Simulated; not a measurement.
## LuGaAs2: single-point calculation

- system: LuGaAs2 (4 atoms in the cell)
- method: independent-particle optics of r2SCAN bands, plane waves, PAW, no spin polarisation

The structure was built on a prototype by a generator; it need not be a known phase. The geometry comes from this level: r2SCAN. Figures and captions count atoms from 1; the log counts them from 0 in places.

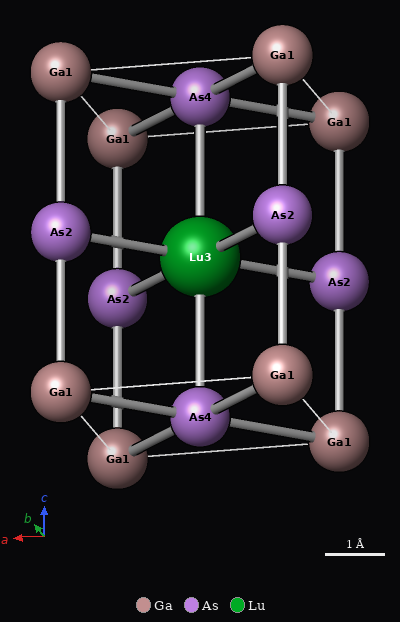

Figure 1. The structure as given in the input (ball-and-stick view of the cell of the calculation, seen at an oblique angle; atoms are numbered from 1 in the order of the input). An atom can appear more than once, as a periodic image. Near neighbours in the periodic cell (some may lie outside the picture): Ga has 6 As at 2.76 to 2.86 Å; As has 2 Ga at 2.86 Å and 4 Lu at 2.76 Å; Lu has 6 As at 2.76 to 2.86 Å; As has 4 Ga at 2.76 Å and 2 Lu at 2.86 Å.

The input:
```yaml
crystal:
  lattice:
    - [3.897630403, 0.0, 0.0]
    - [0.0, 3.897630403, 0.0]
    - [0.0, 0.0, 5.7118711213]
  atoms:
    - { symbol: Ga, position: [0.0, 0.0, 0.0] }
    - { symbol: As, position: [0.0, 0.0, 0.5] }
    - { symbol: Lu, position: [0.5, 0.5, 0.5] }
    - { symbol: As, position: [0.5, 0.5, 0.0] }
kpoints:
  mp_grid: { grid: [6, 6, 4] }
hamiltonian:
  xc: r2scan
scf:
  occupations: { method: fermi_dirac, width: 0.02 }
output:
  optics:
    e_range: [0, 12]
    de: 0.05
    sigma: 0.1
    bands: { spectra_wanted_up_to: 12 }
```

Run as:
```bash
dft run input.yaml --threads 4 --pin off --max-ram 3686MiB --backend cpu --events-out ev --progress --plain --runs-dir out
```

Log:
```
Engine: dft, aarch64-unknown-linux-gnu
Pseudopotentials: kind: paw
Pseudopotential: Ga, paw, valence charge 13, recommended cutoff 500 eV (meta_gga), Ga.paw
Pseudopotential: As, paw, valence charge 15, recommended cutoff 500 eV (meta_gga), As.paw
Pseudopotential: Lu, paw, valence charge 25, recommended cutoff 500 eV (meta_gga), Lu.paw
Functional definition: r2SCAN
  parameter k0 = 0.174
  parameter k1 = 0.065
  parameter a1 = 4.9479
  exchange = r2scan_x(k0 = k0, k1 = k1, a1 = a1)
  correlation = r2scan_c
Crystal: 4 atoms, lattice volume = 86.772 Å³
Basis set: ecut = 500 eV, 2189 PW (Γ), exchange–correlation on 120×120×180 points (64 copies of the dense FFT grid, shifted against one another)
Bands: 41, of which v1, the nominal top of the filled ones, is band 34 counted from 1 (33 counted from 0)
Symmetry: 16 space group operations
Space group: P4/mmm (ITA 123), of the structure as read, at distance tolerance 4.4e-5 Å
k-points: 30 of 144
Non-local potential: Ga, projectors of the file, l = 0: 2, l = 1: 2, l = 2: 3, l = 3: 1
Non-local potential: As, projectors of the file, l = 0: 2, l = 1: 2, l = 2: 3, l = 3: 1
Non-local potential: Lu, projectors of the file, l = 0: 3, l = 1: 2, l = 2: 2, l = 3: 3
PAW form: soft (Blöchl's): semilocal exchange-correlation on the pseudo side does not see the compensation charge
PAW frozen core: Ga, regenerated for the run's functional (the file was generated under x = pbe(κ = 0.804, μ = 0.2195149727645171), c = pbe(β = 0.06672455060314922))
PAW frozen core: As, regenerated for the run's functional (the file was generated under x = pbe(κ = 0.804, μ = 0.2195149727645171), c = pbe(β = 0.06672455060314922))
PAW frozen core: Lu, regenerated for the run's functional (the file was generated under x = pbe(κ = 0.804, μ = 0.2195149727645171), c = pbe(β = 0.06672455060314922))
PAW one-centre angular grid: Ga, 590 points (default); XC on 160 Gauss nodes
PAW one-centre angular grid: As, 590 points (default); XC on 160 Gauss nodes
PAW one-centre angular grid: Lu, 974 points (default); XC on 160 Gauss nodes
Initial density: superposition of atomic densities (neutral atoms: chi_scale 0, normalization atom), corrected by the library's trained network
Initial wavefunctions: pseudopotential atomic-orbital guess
Functional: x = r2scan, c = r2scan; τ floored in thin density (d = 2e-4 eV/Å³)
SCF iter   1: F=—  HF=-28266.027796 eV  |F-HF|=—  |Δ(HF+E_count)|=         —  Δρ=8.88e-3  dr2=5.35e-2  dr2_τ=2.26e-2  ethr=1.77e-3  ⟨swp⟩=5.3  Hψ=4933  notcnv=0
preconditioner: auto → Kerker (q_TF=auto, 2.620 Å⁻¹)  [metal: Δε(μ)=0.010 eV  Ē_g=11.537 eV  σ=0.020 eV  W_gap=0.13  n_scr=28 (ndim 8)  ℏωp=25.2 eV  f_vac=0.000  D(μ)=3.28/eV (n_scr^D=28)]
SCF iter   2: F=—  HF=-28266.059685 eV  |F-HF|=—  |Δ(HF+E_count)|=   3.19e-2  Δρ=5.71e-3  dr2=2.89e-2  dr2_τ=3.11e-3  ethr=7.86e-5  ⟨swp⟩=3.9  Hψ=3907  notcnv=0  defer=54
SCF iter   3: F=—  HF=-28266.047761 eV  |F-HF|=—  |Δ(HF+E_count)|=   1.19e-2  Δρ=3.64e-3  dr2=1.37e-2  dr2_τ=2.27e-4  ethr=4.25e-5  ⟨swp⟩=3.7  Hψ=2542  notcnv=0  defer=54
SCF iter   4: F=—  HF=-28266.046635 eV  |F-HF|=—  |Δ(HF+E_count)|=   1.13e-3  Δρ=1.35e-3  dr2=2.28e-3  dr2_τ=5.66e-5  ethr=2.01e-5  ⟨swp⟩=2.2  Hψ=2009  notcnv=0  defer=54
SCF iter   5: F=—  HF=-28266.046116 eV  |F-HF|=—  |Δ(HF+E_count)|=   5.19e-4  Δρ=4.93e-4  dr2=1.48e-4  dr2_τ=3.59e-6  ethr=3.35e-6  ⟨swp⟩=2.1  Hψ=1936  notcnv=0  defer=54
SCF iter   6: F=—  HF=-28266.046149 eV  |F-HF|=—  |Δ(HF+E_count)|=   3.35e-5  Δρ=1.41e-4  dr2=3.29e-5  dr2_τ=4.99e-7  ethr=2.18e-7  ⟨swp⟩=2.5  Hψ=2228  notcnv=0  defer=54
SCF iter   7: F=—  HF=-28266.046143 eV  |F-HF|=—  |Δ(HF+E_count)|=   6.05e-6  Δρ=8.12e-5  dr2=1.00e-5  dr2_τ=1.01e-7  ethr=4.83e-8  ⟨swp⟩=2.7  Hψ=2250  notcnv=0  defer=54
SCF iter   8: F=—  HF=-28266.046143 eV  |F-HF|=—  |Δ(HF+E_count)|=   6.55e-7  Δρ=3.88e-5  dr2=2.37e-6  dr2_τ=3.24e-8  ethr=1.48e-8  ⟨swp⟩=2.2  Hψ=2159  notcnv=0  defer=54
SCF iter   9: F=—  HF=-28266.046143 eV  |F-HF|=—  |Δ(HF+E_count)|=   1.96e-7  Δρ=1.53e-5  dr2=2.83e-7  dr2_τ=5.53e-9  ethr=3.49e-9  ⟨swp⟩=2.5  Hψ=2219  notcnv=0  defer=54
SCF iter  10: F=—  HF=-28266.046143 eV  |F-HF|=—  |Δ(HF+E_count)|=   3.13e-8  Δρ=4.39e-6  dr2=5.35e-8  dr2_τ=4.80e-10  ethr=4.17e-10  ⟨swp⟩=2.7  Hψ=2214  notcnv=0  defer=54
SCF iter  11: F=—  HF=-28266.046143 eV  |F-HF|=—  |Δ(HF+E_count)|=   2.73e-8  Δρ=2.31e-6  dr2=8.40e-9  dr2_τ=2.78e-10  ethr=7.87e-11  ⟨swp⟩=2.8  Hψ=2257  notcnv=0  defer=54
SCF iter  12: F=—  HF=-28266.046143 eV  |F-HF|=—  |Δ(HF+E_count)|=   2.02e-9  Δρ=1.52e-6  dr2=2.90e-9  dr2_τ=1.91e-10  ethr=1.23e-11  ⟨swp⟩=2.7  Hψ=2269  notcnv=0  defer=54
SCF iter  13: F=—  HF=-28266.046143 eV  |F-HF|=—  |Δ(HF+E_count)|=   1.96e-9  Δρ=7.32e-7  dr2=7.90e-10  dr2_τ=3.84e-11  ethr=4.27e-12  ⟨swp⟩=2.0  Hψ=2193  notcnv=0  defer=54
SCF iter  14: F=—  HF=-28266.046143 eV  |F-HF|=—  |Δ(HF+E_count)|=  8.51e-10  Δρ=3.33e-7  dr2=1.20e-10  dr2_τ=2.68e-12  ethr=1.16e-12  ⟨swp⟩=3.0  Hψ=2753  notcnv=0  defer=54
SCF iter  15: F=—  HF=-28266.046143 eV  |F-HF|=—  |Δ(HF+E_count)|=  4.37e-11  Δρ=1.35e-7  dr2=1.93e-11  dr2_τ=1.16e-12  ethr=1.00e-12  ⟨swp⟩=2.0  Hψ=2042  notcnv=0  defer=54
SCF iter  16: F=—  HF=-28266.046143 eV  |F-HF|=—  |Δ(HF+E_count)|=  7.28e-12  Δρ=7.24e-8  dr2=4.25e-12  dr2_τ=1.19e-13  ethr=1.00e-12  ⟨swp⟩=10.1  Hψ=4683  notcnv=0
SCF iter  17: F=-28266.046143 eV  HF=-28266.046143 eV  |F-HF|=3.64e-12  |Δ(HF+E_count)|=  3.64e-12  Δρ=2.57e-8  dr2=3.98e-13  dr2_τ=9.56e-15  ethr=1.00e-12  ⟨swp⟩=3.5  Hψ=3097  notcnv=0
SCF 1 converged in 17 iterations: F = -28266.046143 eV  dr2 = 3.98e-13
  greatest PAW one-centre occupation: 0.999 electrons in one spin orbital (limit 2), on the As atom at site 3 (counted from 0), in its partial waves of l = 2
```

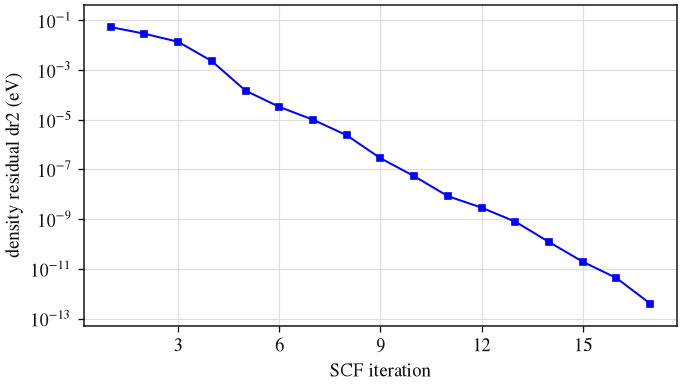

Figure 2. Convergence of the self-consistent field: density residual dr2 against the SCF iteration. The residual falls at every step.

```
NSCF: frozen V_eff on 30 k-points
Optics k sum: 0 of 30 k-points
Optics k sum: 2 of 30 k-points
Optics k sum: 3 of 30 k-points
Optics k sum: 5 of 30 k-points
Optics k sum: 6 of 30 k-points
Optics k sum: 8 of 30 k-points
Optics k sum: 9 of 30 k-points
Optics k sum: 11 of 30 k-points
Optics k sum: 12 of 30 k-points
Optics k sum: 14 of 30 k-points
Optics k sum: 15 of 30 k-points
Optics k sum: 17 of 30 k-points
Optics k sum: 18 of 30 k-points
Optics k sum: 20 of 30 k-points
Optics k sum: 21 of 30 k-points
Optics k sum: 23 of 30 k-points
Optics k sum: 24 of 30 k-points
Optics k sum: 26 of 30 k-points
Optics k sum: 27 of 30 k-points
Optics k sum: 29 of 30 k-points
Optics k sum: 30 of 30 k-points
Optics k sum: 0 of 30 k-points
Optics k sum: 2 of 30 k-points
Optics k sum: 3 of 30 k-points
Optics k sum: 5 of 30 k-points
Optics k sum: 6 of 30 k-points
Optics k sum: 8 of 30 k-points
Optics k sum: 9 of 30 k-points
Optics k sum: 11 of 30 k-points
Optics k sum: 12 of 30 k-points
Optics k sum: 14 of 30 k-points
Optics k sum: 15 of 30 k-points
Optics k sum: 17 of 30 k-points
Optics k sum: 18 of 30 k-points
Optics k sum: 20 of 30 k-points
Optics k sum: 21 of 30 k-points
Optics k sum: 23 of 30 k-points
Optics k sum: 24 of 30 k-points
Optics k sum: 26 of 30 k-points
Optics k sum: 27 of 30 k-points
Optics k sum: 29 of 30 k-points
Optics k sum: 30 of 30 k-points
Optics k sum: 0 of 30 k-points
Optics k sum: 2 of 30 k-points
Optics k sum: 3 of 30 k-points
Optics k sum: 5 of 30 k-points
Optics k sum: 6 of 30 k-points
Optics k sum: 8 of 30 k-points
Optics k sum: 9 of 30 k-points
Optics k sum: 11 of 30 k-points
Optics k sum: 12 of 30 k-points
Optics k sum: 14 of 30 k-points
Optics k sum: 15 of 30 k-points
Optics k sum: 17 of 30 k-points
Optics k sum: 18 of 30 k-points
Optics k sum: 20 of 30 k-points
Optics k sum: 21 of 30 k-points
Optics k sum: 23 of 30 k-points
Optics k sum: 24 of 30 k-points
Optics k sum: 26 of 30 k-points
Optics k sum: 27 of 30 k-points
Optics k sum: 29 of 30 k-points
Optics k sum: 30 of 30 k-points
Optics k sum: 0 of 30 k-points
Optics k sum: 2 of 30 k-points
Optics k sum: 3 of 30 k-points
Optics k sum: 5 of 30 k-points
Optics k sum: 6 of 30 k-points
Optics k sum: 8 of 30 k-points
Optics k sum: 9 of 30 k-points
Optics k sum: 11 of 30 k-points
Optics k sum: 12 of 30 k-points
Optics k sum: 14 of 30 k-points
Optics k sum: 15 of 30 k-points
Optics k sum: 17 of 30 k-points
Optics k sum: 18 of 30 k-points
Optics k sum: 20 of 30 k-points
Optics k sum: 21 of 30 k-points
Optics k sum: 23 of 30 k-points
Optics k sum: 24 of 30 k-points
Optics k sum: 26 of 30 k-points
Optics k sum: 27 of 30 k-points
Optics k sum: 29 of 30 k-points
Optics k sum: 30 of 30 k-points
output.optics: what the bands over the 62 summed would add to eps1, eps2 and the energy-loss function is held between a lower and an upper bound (8 Lanczos steps). eps1, eps2 and their loss function (loss_summed_bands) are given on every row as the summed bands alone make them. Along an axis, on a row where the two bounds hold the loss function to about 1 % of the greater of itself and 0.5 % of |1/eps|, its cell (loss_completed) is given, with the completed eps1 and eps2 that it is formed of (a cell that is left empty reads nan in the table and null in the record). The two bounds hold it so along every axis on all 240 rows up to 12.000 eV. The run works to bound the rows up to 12.000 eV and no higher ones: a peak of the loss function over that energy may be left empty with no warning. To have the run work for it, set output.optics.bands.spectra_wanted_up_to to a higher energy. perfect_screening_sum, loss_f_sum_n_eff and, beside carriers, perfect_screening_limit are those of loss_summed_bands: over the bounded function the two sums would run over rows that are not all bounded, and lack what the bands left out lay past the top of the energy grid. Bounded is said of the bands left out alone, which are those that the basis at basis.ecutwfc holds: it says nothing of that cutoff, of the k-point mesh, of what the sum inside its cells errs by (eps2_relative_error), of the factors of all_electron_strengths, nor of how far the SCF is converged. The bands left out are taken at the k-points, and what their mean over the points' cells stands off that by is in neither bound: the run's estimate of it, which the test of a row counts in, is 0.03 % of |eps| at the most among the values given; where the mean stood off by over 0.5 % the points' spread read 0.1 to 3 times that
SCF converged after 17 iterations
Free energy (F): -28266.046143 eV
Harris-Foulkes:  -28266.046143 eV  (|F-HF|=3.64e-12)
Internal energy: -28266.042264 eV  (E = F + TS)
E sigma→0 (E₀):  -28266.044204 eV
Entropy (-TS):   -0.003878 eV (-0.970 meV/atom)
Fermi energy:    11.264328 eV
--- Per-component energies (eV) ---
  E_band       = -512.294644
  E_kinetic    = 742.250124
  E_local      = -12031.790836  (includes V_loc(G=0)·N_el)
  E_nonlocal   = -344.544484
  E_hartree    = 5618.499412
  E_xc         = -426.653715
  E_vxc        = -521.875245  (∫ρ·V_xc dr)
  E_paw        = -13082.079286  (= ΣΔE_a)
  E_vpaw       = 378.989360  (= ΣTr[D̂ρ^β])
  E_aug_tail   = -0.000039  (compensation charges beyond the density's cutoff)
  E_vtau       = 27.677633  (kinetic-family band-sum trace: ∫τ·v_τ [+ j·A + Jᵃ·Aᵃ] dr)
  E_ewald      = -8738.833078
  E_core_change = -2.890362  (= ΣΔE_core)
  E_smearing   = -0.003878  (= −TS)
  E_closure    = 0.000000  (closes the sum)
  Σ components = -28266.046143   (vs F -28266.046143, Δ=0.00e0)
--- Band table (eV; the first three rows and the last of 30) ---
  k-point 0: bands = ["-46.1428", "-24.3286", "-24.3222", "-24.2182", "-24.2182", "-24.1985", "-23.9551", "-23.9191", "-23.9191", "-23.8683", "-23.8478", "-16.2370", "-16.1723", "-16.1723", "-4.0474", "-3.9692", "-3.9655", "-3.9531", "-3.9531", "-1.2368", "0.8040", "6.6477", "6.6477", "6.6561", "6.7018", "6.7090", "6.7090", "6.7152", "6.9273", "9.0676", "9.6193", "9.6193", "11.8179", "11.9531", "11.9531", "11.9782", "14.6679", "14.6679", "14.7551", "15.3367", "16.3612"]
  k-point 1: bands = ["-46.1428", "-24.3286", "-24.3222", "-24.2182", "-24.2182", "-24.1993", "-23.9550", "-23.9191", "-23.9191", "-23.8683", "-23.8478", "-16.2372", "-16.1721", "-16.1721", "-4.0423", "-3.9692", "-3.9654", "-3.9533", "-3.9533", "-0.9889", "0.4590", "6.6150", "6.6480", "6.6480", "6.7015", "6.7132", "6.7132", "6.7152", "7.0594", "9.1970", "9.6541", "9.6541", "11.3784", "11.6199", "11.6199", "11.8658", "14.7633", "15.3673", "15.3673", "16.0656", "16.9038"]
  k-point 2: bands = ["-46.1427", "-24.3286", "-24.3222", "-24.2182", "-24.2182", "-24.2001", "-23.9550", "-23.9191", "-23.9191", "-23.8683", "-23.8478", "-16.2373", "-16.1720", "-16.1720", "-4.0371", "-3.9692", "-3.9654", "-3.9535", "-3.9535", "-0.4605", "-0.1651", "6.5901", "6.6483", "6.6483", "6.7013", "6.7152", "6.7175", "6.7175", "7.7706", "8.0581", "9.6935", "9.6935", "11.3562", "11.3562", "11.9164", "12.4760", "14.7715", "14.9743", "16.1001", "16.1001", "16.5505"]
  k-point 29: bands = ["-46.1386", "-24.3300", "-24.3191", "-24.2187", "-24.2187", "-24.1989", "-23.9542", "-23.9196", "-23.9196", "-23.8677", "-23.8440", "-16.2541", "-16.2541", "-16.2214", "-4.0703", "-3.9884", "-3.9619", "-3.9619", "-3.9225", "0.7490", "1.5577", "5.8031", "6.6719", "6.6719", "6.7184", "6.7184", "6.7209", "6.7281", "6.7645", "7.0131", "7.0131", "8.7958", "8.9805", "8.9805", "13.1159", "14.5828", "14.5828", "14.7915", "15.5960", "17.3333", "18.2117"]
```

File optics_head.txt:
```
# E[eV]	eps2_interband_xx	eps2_interband_yy	eps2_interband_zz	eps2_interband_xy	eps2_interband_xz	eps2_interband_yz	eps1_interband_xx	eps1_interband_yy	eps1_interband_zz	eps1_interband_xy	eps1_interband_xz	eps1_interband_yz	eps2_xx	eps2_yy	eps2_zz	eps2_xy	eps2_xz	eps2_yz	eps1_xx	eps1_yy	eps1_zz	eps1
# format = dft-optics/6
# intraband_term = drude
# n_periodic_directions = 3
# eps1_interband_at_0(xx yy zz xy xz yz) = 94.595804 94.595804 38.420205 0.000000 0.000000 0.000000
# eps1_interband_at_0_completed(xx yy zz) = 94.677336 94.677336 38.502762
# k_sum = mesh_cells
# eps2_relative_error = 0.0019
# drude_weight_relative_error = 0.0133
# eps1_interband_at_0_relative_error = 0.0215
# f_sum_interband_n_eff(xx yy zz) = 24.806051 24.806051 24.912828
# f_sum_interband_n_eff_momentum_only(xx yy zz) = 20.748744 20.748744 20.859554
# fermi_ev = 11.194664
# fermi_mp_grid = 6 6 4
# fermi_mp_shift = 0 0 0
# occupation_method = fermi_dirac
# smearing_width_ev = 2e-2
# drude_damping_ev = 0e0
# drude_plasma_energy_squared_ev2(xx yy zz xy xz yz) = 23.965555 23.965555 21.038844 0.000000 0.000000 0.000000
# drude_plasma_energy_ev(xx yy zz) = 4.895463 4.895463 4.586812
# f_sum_intraband_n_eff(xx yy zz) = 1.508178 1.508178 1.323997
# unresolved_interband_energy_squared_ev2(xx yy zz xy xz yz) = 0.000000 0.000000 0.000000 0.000000 0.000000 0.000000
# f_sum_unresolved_interband_n_eff(xx yy zz) = 0.000000 0.000000 0.000000
# f_sum_n_eff(xx yy zz) = 26.314229 26.314229 26.236825 of n_electrons = 68.000000
# loss_f_sum_n_eff(xx yy zz) = 26.312610 26.312610 26.235734
# perfect_screening_sum(xx yy zz) = 1.000000 1.000000 1.000000
# perfect_screening_sum_on_rows(xx yy zz) = 1.000198 1.000198 0.999876
# perfect_screening_limit(xx yy zz) = 1.000000 1.000000 1.000000
# the maxima of the summed bands' own loss function (the loss_summed_bands columns) are measured between the rows too: peak_sampling_summed_bands says what part of their heights the rows count for, and missed_extrema_summed_bands lists those of which they count for under four fifths, the half width
# peak_sampling_summed_bands_xx(least_part_sampled least_sampled_at_ev n_extrema n_missed) = 9.987540e-1 7.819239061572605 10 0
# peak_sampling_summed_bands_yy(least_part_sampled least_sampled_at_ev n_extrema n_missed) = 9.987540e-1 7.819239061572611 10 0
# peak_sampling_summed_bands_zz(least_part_sampled least_sampled_at_ev n_extrema n_missed) = 7.873532e-1 0.8738425379342717 14 1
# missed_extrema_summed_bands_zz_0(kind at_ev height curvature_half_width_ev lorentzian_area_ev part_sampled) = finite 0.8738425379342717 2.138398e-1 4.669920e-2 3.137241e-2 7.873532e-1
# peak_sampling_completed and missed_extrema_completed say the same of the loss function that is bounded in the bands left out (the loss_completed columns), of its maxima between two points that are bounded alone
# peak_sampling_completed_xx(least_part_sampled least_sampled_at_ev n_extrema n_missed) = 9.984552e-1 5.926255210666091 8 0
# peak_sampling_completed_yy(least_part_sampled least_sampled_at_ev n_extrema n_missed) = 9.984552e-1 5.926255210666083 8 0
# peak_sampling_completed_zz(least_part_sampled least_sampled_at_ev n_extrema n_missed) = 7.985077e-1 0.8730307138436946 14 1
# missed_extrema_completed_zz_0(kind at_ev height curvature_half_width_ev lorentzian_area_ev part_sampled) = finite 0.8730307138436946 2.141880e-1 4.664351e-2 3.138602e-2 7.985077e-1
# n_bands = 62
# n_bands_set_by = photon_energy
# the loss_summed_bands columns' heights are not shown to be converged in n_bands (drawn for output.optics.bands)
# valid_up_to_ev = 20.405429
# evaluated_top_ev = 81.100000
# all_electron_strengths = true
# band_completion = completed
# the eps1, eps2 and loss_summed_bands columns, and eps_inf_summed_bands or eps1_interband_at_0, are the summed bands' own on every row. eps_inf is eps_inf_completed where that is given along all three axes. loss_summed_bands is the loss function of that eps1 and eps2 (beside carriers the total's).
# response = whole
# tolerance = 0.01
# method = lanczos_chains
# lanczos_steps = 8
# chains_run = together
# ended_by = wanted_rows_settled
# boundable_up_to_ev = 19.819751
# wanted_up_to_ev = 12.000000
# the run works to bound the rows up to wanted_up_to_ev and no higher ones, so that a peak of the completed columns over that energy may read nan with no warning: a higher spectra_wanted_up_to under output.optics.bands (a deck at auto types it in the place of auto) has the run work for it too
# change_inside_cells = 0.0003 (estimated)
# the bands left out are taken at the k-points, and what their mean over the points' cells stands off that by is in neither bound: this much, as a part of |eps| at the most among the values given, which the test of a row counts in (under method = linear_solves it holds an estimate of how far a sum a
# bound_at_0(xx yy zz) = bounded bounded bounded
# rows_by_bound_xx(bounded bounds_too_wide limited_by_band_error limited_by_mesh_spread above_boundable_range not_finite) = 240 0 0 0 0 0
# rows_by_bound_yy(bounded bounds_too_wide limited_by_band_error limited_by_mesh_spread above_boundable_range not_finite) = 240 0 0 0 0 0
# rows_by_bound_zz(bounded bounds_too_wide limited_by_band_error limited_by_mesh_spread above_boundable_range not_finite) = 240 0 0 0 0 0
# bounded_ranges_ev_xx = 0.050000-12.000000
# bounded_ranges_ev_yy = 0.050000-12.000000
# bounded_ranges_ev_zz = 0.050000-12.000000
```

Key numbers:

- outcome: converged
- space group (tolerance 0.01 Å): P4/mmm (123)
- electrons treated: 68
- free energy: −28266.0461 eV
- Fermi energy: 11.264 eV
- band gap: none (metallic)
- hardware: 4 threads of Arm Neoverse V1, 24 GiB of memory available, shared host
- wall time: 2.9 min (CPU time 7 min)
- peak memory: 1.3 GiB

Notes:

The program warns: the optical spectrum is taken on partly filled bands.
